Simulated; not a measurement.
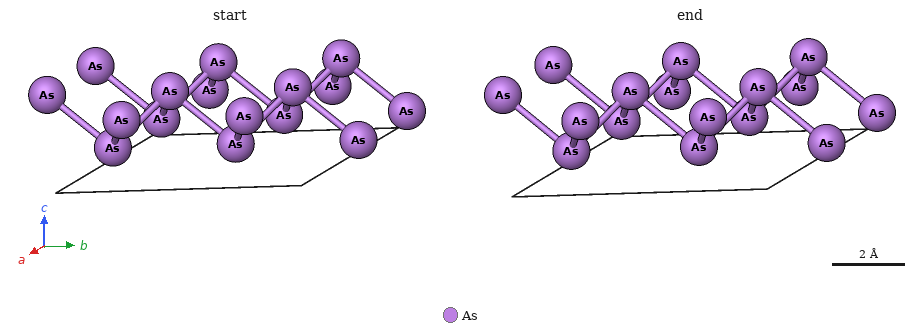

The structure of a slab of composition As (coarse preliminary run) before (left) and after (right) a relaxation, at one scale.

Style: ball-and-stick. Shown: the 2 × 2 repeat of the cell, outlined in the plane, without the vacuum, slightly off an axis.

The calculation used an electronic-structure code, DFT PBE+D3(BJ), scalar-relativistic, plane waves, PAW.

The input:
```yaml
crystal:
  lattice:
    - [3.4427833217, 0.0, 0.0]
    - [-1.7213916608, 2.9815378163, 0.0]
    - [0.0, 0.0, 28.0]
  atoms:
    - { symbol: As, position: [0.3333333333, 0.6666666667, 0.523375] }
    - { symbol: As, position: [0.6666666667, 0.3333333333, 0.476625] }
  periodic: [true, true, false]
basis:
  ecutwfc: 420
kpoints:
  mp_grid: { grid: [6, 6, 1] }
hamiltonian:
  xc: pbe
  dispersion: d3bj
scf:
  occupations: { method: gaussian, width: 0.1 }
output:
  forces: true
  stress: true
  eigenvalues: true
relax:
  adjacent_minimum: "off"
  f_tol: 0.05
  max_steps: 80
  cell: { stress_2d_tol: 0.02 }
```

What changed between the two?

Answer. After 4 accepted moves (5 points after the start) the energy has fallen by 0.183 eV per cell of the calculation. Largest force component: 1.9 eV/Å at the start, 0.00026 eV/Å at the end. The SCF was repeated once at an unchanged geometry on a basis and grid sized afresh for the cell, which shifted the energy by 0.6 meV per cell of the calculation at most. The largest moves relative to the cell and the layer's centre, 0.042 Å, are those of As1 and As2. As1 goes along the normal (+c). In the plane the drawn cell goes a 6.886 → 7.157 Å (+3.9 %), b 6.886 → 7.157 Å (+3.9 %). Among the contacts that change: As1–As2 2.380 → 2.492 Å. The run took about 12 core-seconds on a shared host.
